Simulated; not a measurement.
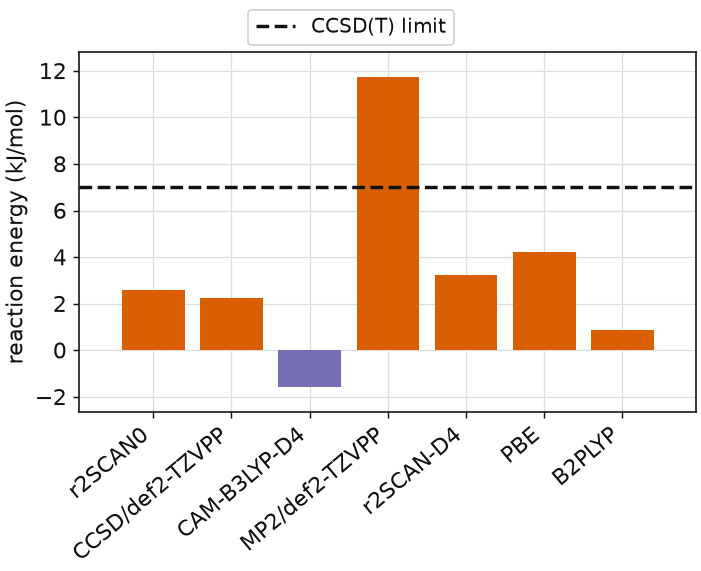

Electronic reaction energy of CH₄IInO (O[CH2][InH][I]) + HF (F) → CH₃FIIn (F[CH2][InH][I]) + H₂O (O) (SMILES in brackets) at several levels (functionals in def2-TZVPP unless a basis is named), isolated molecules at PBE0-D4 triple-zeta geometries, minima by their frequencies, no zero-point or thermal terms. The line is frozen-core CCSD(T) at the basis limit (MP2 extrapolated from triple and quadruple zeta, plus CCSD(T) less MP2 in a smaller set). B2PLYP holds a correlation term that converges slowly with the basis, so part of the distance to the limit is basis error. No dispersion term is added to r2SCAN0, PBE and B2PLYP. The distance of CCSD/def2-TZVPP and MP2/def2-TZVPP to the limit includes basis error. Core potentials past Kr.

Which level comes closest to the line (CCSD(T) limit), and which misses most?

Closest PBE (4.2 kJ/mol), against 7.0 kJ/mol; farthest CAM-B3LYP-D4 (−1.6 kJ/mol).

What do zero-point energy and temperature add?

Zero-point change −1.3 kJ/mol; at 298.15 K and 1 bar the CCSD(T) limit plus thermal terms gives an enthalpy of reaction of 6.4 and a free energy of 1.2 kJ/mol (harmonic PBE0-D4 modes, ideal gas).

Note: outer-core shells are correlated without core-valence functions, which makes the correlated values less sure; spin-orbit coupling is left out, and with In and I it can shift these values; one conformer of each flexible molecule.
